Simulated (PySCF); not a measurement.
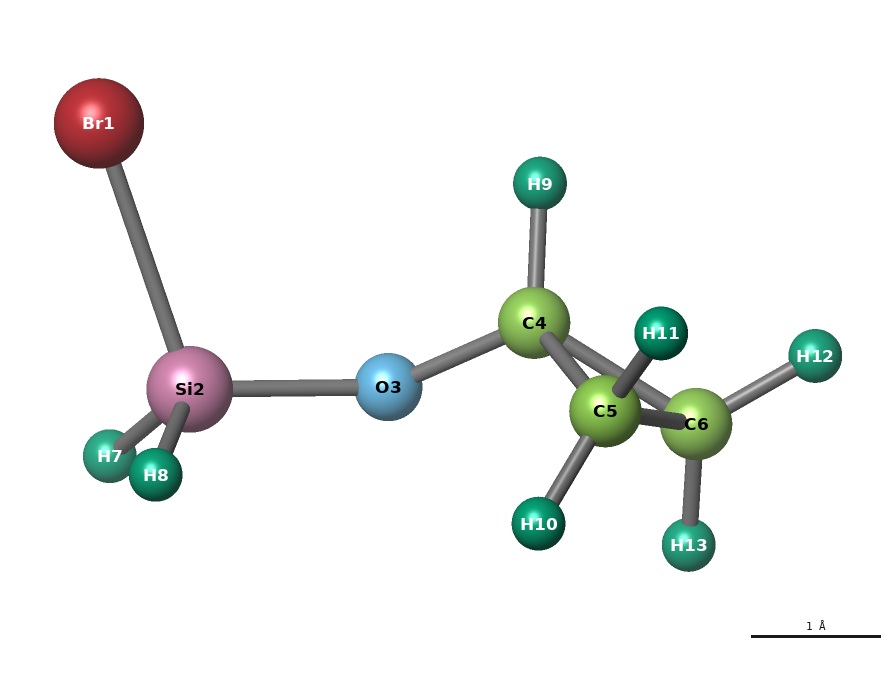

Numbered structure. Geometry: an end point of a reaction path computed with GFN2-xTB.

Estimate the angles Br1–Si2–H7, Br1–Si2–H8, Si2–O3–C4, O3–Si2–H7, O3–Si2–H8, O3–C4–H9, C4–C5–C6, C4–C5–H10, C4–C5–H11, C4–C6–H12, C5–C4–C6, C5–C6–H13.

| angle | degrees |
| --- | --- |
| Br1–Si2–H7 | 108.8 |
| Br1–Si2–H8 | 103.9 |
| Si2–O3–C4 | 132.5 |
| O3–Si2–H7 | 101.3 |
| O3–Si2–H8 | 114.5 |
| O3–C4–H9 | 112.3 |
| C4–C5–C6 | 59.7 |
| C4–C5–H10 | 117.4 |
| C4–C5–H11 | 118.3 |
| C4–C6–H12 | 118.5 |
| C5–C4–C6 | 60.4 |
| C5–C6–H13 | 117.5 |

Timing: the PBE0/pcSseg-1 NMR shielding run behind this (13 atoms in its input) took 45 s of wall time on one thread of Intel Xeon at 2.5 GHz, with a peak memory of 0.88 GiB. The host was shared with other jobs, which can slow a run.
